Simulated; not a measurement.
ClH₃NO₂Ta

```json
{"atom": "N", "x (Å)": "-0.8269", "y (Å)": "0.8819", "z (Å)": "0.8635"}
{"atom": "Ta", "x (Å)": "0.1239", "y (Å)": "0.0782", "z (Å)": "-0.3809"}
{"atom": "O", "x (Å)": "1.8732", "y (Å)": "-0.2382", "z (Å)": "0.2889"}
{"atom": "O", "x (Å)": "-0.6821", "y (Å)": "-1.5931", "z (Å)": "-0.7883"}
{"atom": "Cl", "x (Å)": "0.2037", "y (Å)": "1.4295", "z (Å)": "-2.2697"}
{"atom": "H", "x (Å)": "-1.3744", "y (Å)": "1.3645", "z (Å)": "1.5553"}
{"atom": "H", "x (Å)": "2.2634", "y (Å)": "0.0048", "z (Å)": "1.1284"}
{"atom": "H", "x (Å)": "-1.4887", "y (Å)": "-1.9845", "z (Å)": "-0.4532"}
```

Geometry: PBE0-D4/def2-TZVP; core potentials replace the inner electrons of Ta.

Level of theory: RKS PBE0-D4/def2-TZVPP.

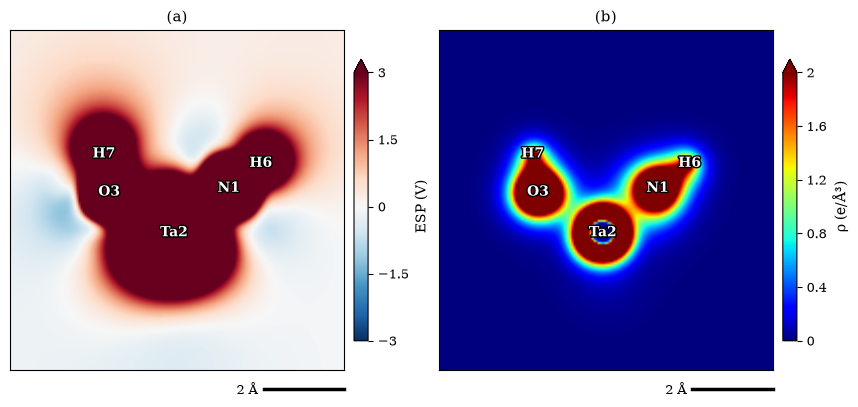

Figure 1. (a) molecular electrostatic potential; (b) electron density on the plane of atoms N1, Ta2 and O3.

### Describe what can be read from this map.

- The section cuts through N, Ta, O and H sites.
- Ta–N (1.76 Å): the density is about 1.5 e/Å³ at the midpoint.
- Ta–O (1.90 Å): ρ at the midpoint is about 1 e/Å³.
- O–H (0.96 Å): ρ at the midpoint is about 3.8 e/Å³.
- N–H (1.01 Å): the density is about 2.9 e/Å³ at the midpoint.
- In this plane, outside the dense part of the molecule, the potential is most negative (−1.2 V) near O3.

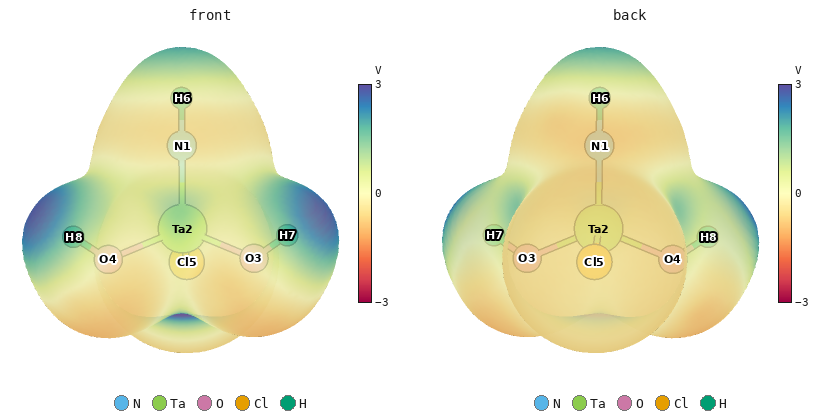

Figure 2. The electrostatic potential painted on the density surface at 0.002 e/bohr³, seen from the front and from behind; the colour scale runs from red (negative) to blue (positive).

### Where is the surface potential most negative and most positive?

The most negative region (about −1.0 V) lies over O3 and O4, the most positive (about +2.9 V) over Ta2, H7 and H8.

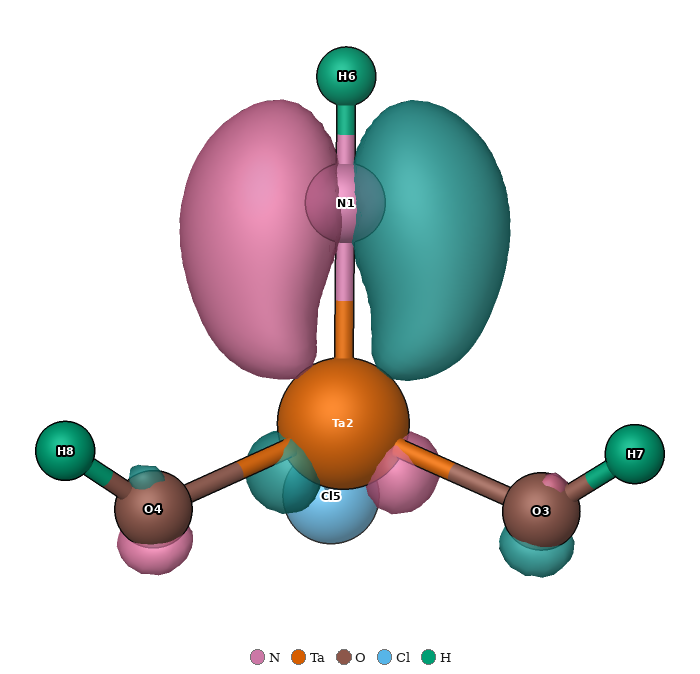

Figure 3. The HOMO−1 at ±0.2 Å⁻³ᐟ² (teal and pink are the two phases), seen across its widest extent.

### Where does this orbital lie, and at what energy?

By Hirshfeld shares it lies mainly on N1 (about 65 %) and Ta2 (about 25 %). Its energy is −8.14 eV.

A run of the PBE0-D4/def2-TZVPP single point behind this (8 atoms in its input) took 2.6 s (wall time) on 4 threads (processor not recorded). The program was a development build.
